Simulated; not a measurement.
Single-point calculation of NaMgI3

The run: single-point calculation of NaMgI3 (Pm-3m, 5 atoms in the cell). Method and program: DFT, PBE, plane waves, PAW, no spin polarisation.

The structure was built on a prototype by a generator; it need not be a known phase. The geometry comes from this level: r2SCAN. It belongs to a series of runs on one base structure; here: scf.occupations = cold 0.5. Figures and captions count atoms from 1; the log counts them from 0 in places.

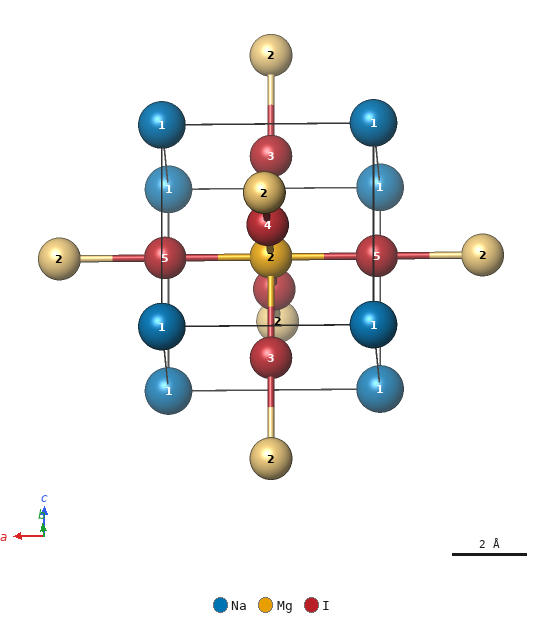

The input geometry (ball-and-stick view of the cell of the calculation, seen at an oblique angle; neighbours outside the cell are drawn fainter; atoms are numbered from 1 in the order of the input). An atom can appear more than once, as a periodic image.

The input:
```yaml
crystal:
  lattice:
    - [5.7883286242, 0.0, 0.0]
    - [0.0, 5.7883286242, 0.0]
    - [0.0, 0.0, 5.7883286242]
  atoms:
    - { symbol: Na, position: [0.0, 0.0, 0.0] }
    - { symbol: Mg, position: [0.5, 0.5, 0.5] }
    - { symbol: I, position: [0.5, 0.5, 0.0] }
    - { symbol: I, position: [0.5, 0.0, 0.5] }
    - { symbol: I, position: [0.0, 0.5, 0.5] }
kpoints:
  mp_grid: { grid: [4, 4, 4] }
hamiltonian:
  xc: pbe
scf:
  occupations: { method: cold, width: 0.5 }
  n_extra_bands: 5
output:
  forces: true
  stress: true
  eigenvalues: true
```

Machine: 4 threads of Arm Neoverse V1, 112 GiB of memory available, shared host.

Command:
```bash
dft run input.yaml --threads 4 --pin off --max-ram 4608MiB --backend cpu --events-out ev --progress --plain --runs-dir out
```

What the program printed:
```
scf.n_extra_bands = 5 over 35 filled bands (N_el = 70.0): the run solves 40 bands
Engine: dft, aarch64-unknown-linux-gnu
Pseudopotentials: kind: paw
Pseudopotential: Na, paw, valence charge 9, recommended cutoff 420 eV (normal), Na.paw
Pseudopotential: Mg, paw, valence charge 10, recommended cutoff 420 eV (normal), Mg.paw
Pseudopotential: I, paw, valence charge 17, recommended cutoff 420 eV (normal), I.paw
Functional definition: PBE
  parameter kappa = 0.804
  parameter beta = 0.06672455060314922
  exchange = pbe_x(kappa = kappa, mu = beta*pi^2/3)
  correlation = pbe_c(beta = beta)
Crystal: 5 atoms, lattice volume = 193.936 Å³
Basis set: ecut = 420 eV, 3791 PW (Γ), exchange–correlation on 80×80×80 points (8 copies of the dense FFT grid, shifted against one another)
Bands: 40, of which v1, the nominal top of the filled ones, is band 35 counted from 1 (34 counted from 0)
Symmetry: 48 space group operations
Space group: Pm-3m (ITA 221), of the structure as read, at distance tolerance 5.8e-5 Å
k-points: 10 of 64
Non-local potential: Na, projectors of the file, l = 0: 3, l = 1: 2, l = 2: 1
Non-local potential: Mg, projectors of the file, l = 0: 3, l = 1: 2, l = 2: 1
Non-local potential: I, projectors of the file, l = 0: 2, l = 1: 2, l = 2: 2, l = 3: 2
PAW form: soft (Blöchl's): semilocal exchange-correlation on the pseudo side does not see the compensation charge
PAW one-centre angular grid: Na, 110 points (default); XC on 64 Gauss nodes
PAW one-centre angular grid: Mg, 110 points (default); XC on 64 Gauss nodes
PAW one-centre angular grid: I, 590 points (default); XC on 64 Gauss nodes
Initial density: superposition of atomic densities (neutral atoms: chi_scale 0, normalization atom), corrected by the library's trained network
Initial wavefunctions: pseudopotential atomic-orbital guess
Functional: x = pbe(κ = 0.804, μ = 0.2195149727645171), c = pbe(β = 0.06672455060314922)
SCF iter   1: F=—  HF=-25953.568453 eV  |F-HF|=—  |Δ(HF+E_count)|=         —  Δρ=7.70e-4  dr2=1.75e-3  ethr=1.77e-3  ⟨swp⟩=8.1  Hψ=1600  notcnv=0
preconditioner: auto → none  [metal: Δε(μ)=0.836 eV  Ē_g=8.840 eV  σ=0.500 eV  W_gap=0.40  n_scr=32 (ndim 8)  ℏωp=13.1 eV  f_vac=0.212  D(μ)=0.00/eV (n_scr^D=0)  sad-step TF]
SCF iter   2: F=—  HF=-25953.568730 eV  |F-HF|=—  |Δ(HF+E_count)|=   4.65e-5  S|Δr|=   1.63e-3  Δρ=5.65e-4  dr2=1.41e-3  ethr=2.50e-6  ⟨swp⟩=3.0  Hψ=752  notcnv=0
SCF iter   3: F=—  HF=-25953.573379 eV  |F-HF|=—  |Δ(HF+E_count)|=   4.71e-5  S|Δr|=   2.72e-2  Δρ=1.98e-4  dr2=8.32e-5  ethr=2.01e-6  ⟨swp⟩=2.0  Hψ=519  notcnv=0
SCF iter   4: F=—  HF=-25953.573774 eV  |F-HF|=—  |Δ(HF+E_count)|=   2.21e-4  S|Δr|=   8.02e-4  Δρ=6.64e-5  dr2=1.76e-5  ethr=1.19e-7  ⟨swp⟩=2.2  Hψ=668  notcnv=0
SCF iter   5: F=—  HF=-25953.573430 eV  |F-HF|=—  |Δ(HF+E_count)|=   2.18e-5  S|Δr|=   2.27e-3  Δρ=3.36e-5  dr2=3.93e-6  ethr=2.52e-8  ⟨swp⟩=2.0  Hψ=520  notcnv=0
SCF iter   6: F=—  HF=-25953.573225 eV  |F-HF|=—  |Δ(HF+E_count)|=   8.26e-7  S|Δr|=   1.29e-3  Δρ=1.08e-5  dr2=5.32e-7  ethr=5.61e-9  ⟨swp⟩=2.0  Hψ=729  notcnv=0
SCF iter   7: F=—  HF=-25953.573118 eV  |F-HF|=—  |Δ(HF+E_count)|=   2.63e-7  S|Δr|=   6.77e-4  Δρ=3.87e-6  dr2=4.41e-8  ethr=1.43e-10  ⟨swp⟩=8.1  Hψ=2048  notcnv=0
SCF iter   8: F=—  HF=-25953.573099 eV  |F-HF|=—  |Δ(HF+E_count)|=   3.94e-7  S|Δr|=   1.20e-4  Δρ=1.30e-6  dr2=7.52e-9  ethr=6.30e-11  ⟨swp⟩=2.3  Hψ=1306  notcnv=0
SCF iter   9: F=-25953.573087 eV  HF=-25953.573087 eV  |F-HF|=5.86e-10  |Δ(HF+E_count)|=   2.76e-9  S|Δr|=   7.56e-5  Δρ=3.88e-7  dr2=6.63e-10  ethr=1.07e-11  ⟨swp⟩=2.3  Hψ=1230  notcnv=0
Mixer restart at iter 9: flushing history
SCF iter  10: F=—  HF=-25953.662468 eV  |F-HF|=—  |Δ(HF+E_count)|=         —  Δρ=1.70e-4  dr2=1.76e-4  ethr=1.00e-12  ⟨swp⟩=2.2  Hψ=735  notcnv=0
SCF iter  11: F=—  HF=-25953.662437 eV  |F-HF|=—  |Δ(HF+E_count)|=   3.04e-5  S|Δr|=   7.11e-7  Δρ=8.91e-5  dr2=5.81e-5  ethr=1.00e-12  ⟨swp⟩=7.7  Hψ=1871  notcnv=0
SCF iter  12: F=—  HF=-25953.662411 eV  |F-HF|=—  |Δ(HF+E_count)|=   2.66e-5  S|Δr|=   2.65e-7  Δρ=1.08e-5  dr2=2.34e-7  ethr=1.00e-12  ⟨swp⟩=5.3  Hψ=1398  notcnv=0
SCF iter  13: F=-25953.662411 eV  HF=-25953.662411 eV  |F-HF|=7.16e-9  |Δ(HF+E_count)|=   2.20e-8  S|Δr|=   7.62e-9  Δρ=2.91e-6  dr2=1.18e-8  ethr=1.00e-12  ⟨swp⟩=5.1  Hψ=1867  notcnv=0
SCF 1 converged in 13 iterations: F = -25953.662411 eV  dr2 = 1.18e-8
  greatest PAW one-centre occupation: 1.000 electrons in one spin orbital (limit 2), on the Mg atom at site 1 (counted from 0), in its partial waves of l = 0
SCF converged after 13 iterations
Stability not checked: this state was not tested for a lower state beside it, because cold or Methfessel-Paxton smearing, or corrected tetrahedra, fill the levels in a way that the test cannot read (fill_not_monotonic; see scf.lower_state_search)
Free energy (F): -25953.662411 eV
F+E_penalty+E_count: -25953.662411 eV  (lagrangian_ev)
Harris-Foulkes:  -25953.662411 eV  (|F-HF|=7.16e-9)
Internal energy: -25953.662411 eV  (E = F + TS)
E sigma→0 (E₀):  -25953.662411 eV
Entropy (-TS):   0.000000 eV (0.000 meV/atom)
Fermi energy:    4.381444 eV
Smearing:        width narrowed from 0.5000 eV (input) to 0.1630 eV after iteration 9, whose occupations did not sum to the number of electrons (Fermi level in a gap)
Step filling:    the computed levels leave a gap of 1.2044 eV = 7.4 smearing widths at the electron count; against every level under it full and every level over it empty, smearing changes F+E_penalty+E_count by -1.15e-7 meV and its σ→0 estimate by -3.45e-6 meV
--- Per-component energies (eV) ---
  E_band       = -1816.924148
  E_kinetic    = 762.824506
  E_local      = -9827.521799  (includes V_loc(G=0)·N_el)
  E_nonlocal   = -60.813377
  E_hartree    = 4552.084316
  E_xc         = -451.761964
  E_vxc        = -472.819510  (∫ρ·V_xc dr)
  E_paw        = -15007.075068  (= ΣΔE_a)
  E_vpaw       = -1322.754644  (= ΣTr[D̂ρ^β])
  E_aug_tail   = -0.000080  (compensation charges beyond the density's cutoff)
  E_ewald      = -5921.398944
  E_smearing   = 0.000000  (= −TS)
  E_closure    = -0.000000  (closes the sum)
  E_count      = -0.000000  (occupations off the electron count; not in F)
  Σ components = -25953.662411   (vs F -25953.662411, Δ=0.00e0)
--- Forces (eV/Å), atoms counted from 1 ---
  atom   1  Na    -0.00000000     0.00000000    -0.00000000
  atom   2  Mg     0.00000000     0.00000000     0.00000000
  atom   3  I      0.00000000    -0.00000000     0.00000000
  atom   4  I      0.00000000    -0.00000000     0.00000000
  atom   5  I      0.00000000    -0.00000000     0.00000000
  max |Σ_I F_I| component: 1.16e-28 eV/Å
--- Stress (GPa, compression-positive) ---
        0.282272       0.000000       0.000000
       -0.000000       0.282272       0.000000
        0.000000      -0.000000       0.282272
  P = ⅓ Tr σ = 0.2823 GPa (2.823 kbar)
--- Band table (eV; the first three rows and the last of 10) ---
  k-point 0: bands = ["-72.2972", "-48.9672", "-40.1608", "-40.1600", "-40.1600", "-40.1251", "-40.1251", "-40.1251", "-40.1235", "-40.1235", "-40.1235", "-40.0397", "-40.0397", "-40.0397", "-40.0395", "-40.0395", "-40.0387", "-39.0508", "-39.0508", "-39.0508", "-20.8676", "-20.8676", "-20.8676", "-8.3866", "-7.5364", "-7.5364", "0.4707", "0.4707", "0.4707", "2.7828", "2.7828", "2.7828", "3.0956", "3.0956", "3.0956", "4.8478", "6.0624", "9.0118", "9.0118", "9.0118"]
  k-point 1: bands = ["-72.2972", "-48.9672", "-40.1609", "-40.1603", "-40.1600", "-40.1251", "-40.1249", "-40.1249", "-40.1238", "-40.1238", "-40.1235", "-40.0397", "-40.0397", "-40.0397", "-40.0394", "-40.0394", "-40.0388", "-39.0507", "-39.0507", "-39.0502", "-20.8676", "-20.8676", "-20.8676", "-8.2893", "-7.6504", "-7.5330", "0.5711", "0.5935", "0.5935", "2.3837", "2.5775", "2.5775", "2.6643", "3.0059", "3.0059", "5.6845", "6.8205", "9.0021", "9.1747", "9.5641"]
  k-point 2: bands = ["-72.2972", "-48.9672", "-40.1611", "-40.1605", "-40.1600", "-40.1251", "-40.1243", "-40.1243", "-40.1243", "-40.1243", "-40.1235", "-40.0397", "-40.0397", "-40.0397", "-40.0395", "-40.0392", "-40.0390", "-39.0507", "-39.0507", "-39.0497", "-20.8677", "-20.8676", "-20.8676", "-8.1320", "-7.8243", "-7.5296", "0.7504", "0.7504", "0.7636", "1.7793", "2.2858", "2.2858", "2.5545", "2.9895", "2.9895", "7.0456", "7.4215", "8.2264", "9.3962", "9.8470"]
  k-point 9: bands = ["-72.2972", "-48.9672", "-40.1612", "-40.1612", "-40.1612", "-40.1245", "-40.1245", "-40.1245", "-40.1242", "-40.1242", "-40.1242", "-40.0399", "-40.0396", "-40.0396", "-40.0392", "-40.0392", "-40.0392", "-39.0497", "-39.0497", "-39.0497", "-20.8677", "-20.8677", "-20.8677", "-7.8001", "-7.8001", "-7.8001", "-1.2652", "1.1770", "1.1770", "1.1770", "2.6150", "2.6150", "3.6434", "3.6434", "3.6434", "6.2383", "8.0903", "8.0903", "8.0903", "11.0079"]
```

Key numbers:

```csv
quantity,value
outcome,converged
space group (tolerance 0.01 Å),Pm-3m (221)
electrons treated,70
free energy,−25953.6624 eV
Fermi energy,4.381 eV
gap on the k-point mesh,1.20 eV
pressure,0.28 GPa
largest force (length of the vector),under 0.001 eV/Å
wall time,2.8 s (CPU time 11 s)
peak memory,0.52 GiB
```

Settings chosen away from the usual ones: scf.occupations = cold 0.5.
